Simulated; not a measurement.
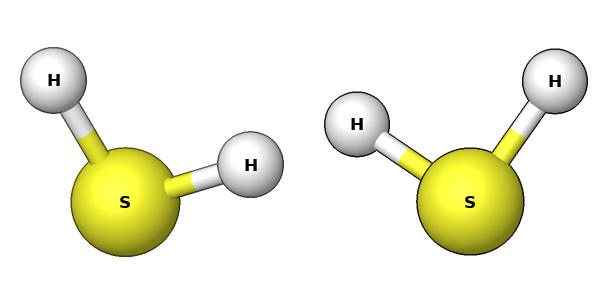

The same structure drawn twice, from different directions.

Computed geometry: PBE0-D4/def2-TZVP optimisation.

What is the molecular formula?

Answer. H₂S, 3 atoms: 2 hydrogen and 1 sulfur.

Count the bonded pairs by element.

Answer. 2 S–H. Sticks follow a distance rule.

More results for the same structure follow; atom numbers are the same in all pictures, views and colours differ.

Geometry

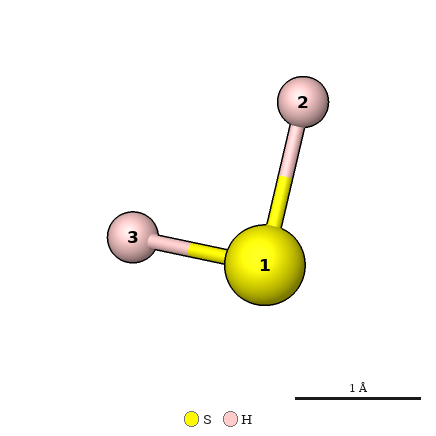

Give these bond angles: H2–S1–H3.

| angle | degrees |
| --- | --- |
| H2–S1–H3 | 92.3 |

Vibrations

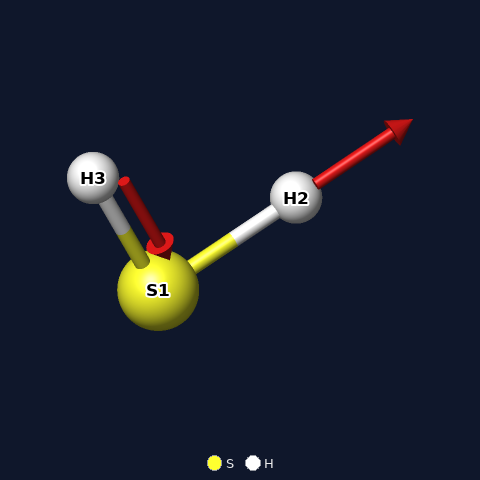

The arrows show one normal mode. Harmonic vibrations computed with RKS PBE0-D4/def2-TZVP at a stationary point of the same level.

Describe the motion.

Answer. Mostly out-of-phase stretching of 2 S–H bonds.

Estimate its harmonic wavenumber.

Answer. 2740 cm⁻¹; it is mode 3 of 3 counted from the lowest.

Charges

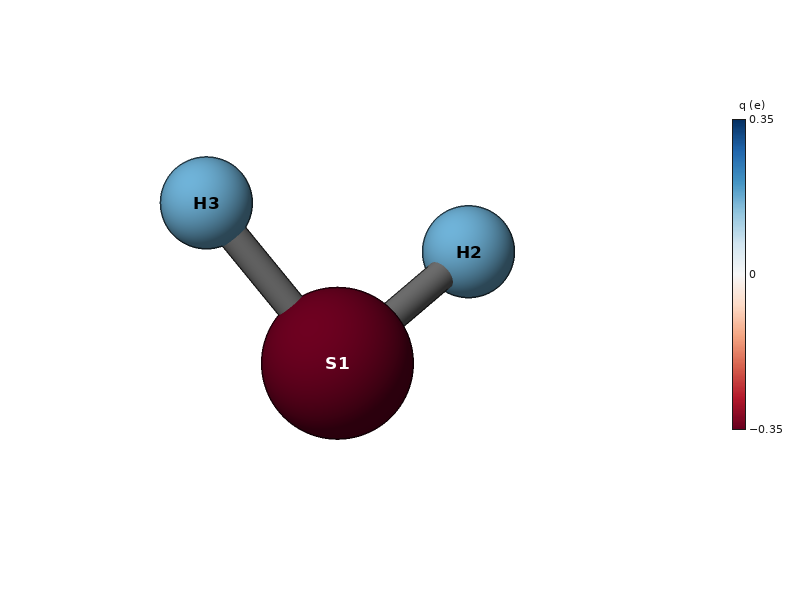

Atoms are coloured by their Mulliken charges. Properties computed with RKS PBE0-D4/def2-TZVP.

List the Mulliken charges.

```tsv
atom	value (e)
S1	−0.35
H2	0.17
H3	0.17
```

Electronic properties

Method: CCSD(T)/CBS estimate, frozen core: CCSD(T) correlation extrapolated from def2-TZVPP and def2-QZVPP.

What is the T1 diagnostic?

Answer. 0.009.

Dipole moment

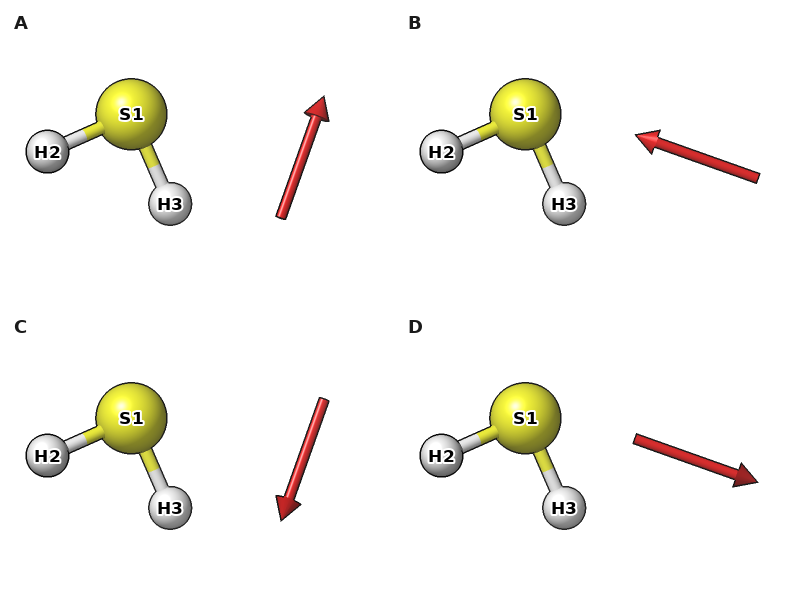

The same molecule four times, each with an arrow. Method: RKS PBE0-D4/def2-TZVP.

Which arrow points along the dipole moment, from the negative to the positive end?

Answer. C. The dipole moment is 1.16 D; it points from the side of S1 to the side of H2, H3 (the outermost atoms at the two ends).

Mulliken values depend strongly on the basis set and can even reverse the polarity of a bond.

Wall time of the runs with 3 atoms in the input, where recorded: PBE0-D4/def2-TZVP relaxation, 0.5 s; PBE0-D4/def2-TZVP vibrational analysis, 1.1 s. They ran on 8 threads of Arm Neoverse V2. Launch command: `dft run in.yaml --threads 8 --pin off --events-out ev --progress --plain --max-ram 19148MiB`. The times give a sense of scale, and aren't a controlled comparison. The hosts were shared, so the times are rough. The program was a development build.
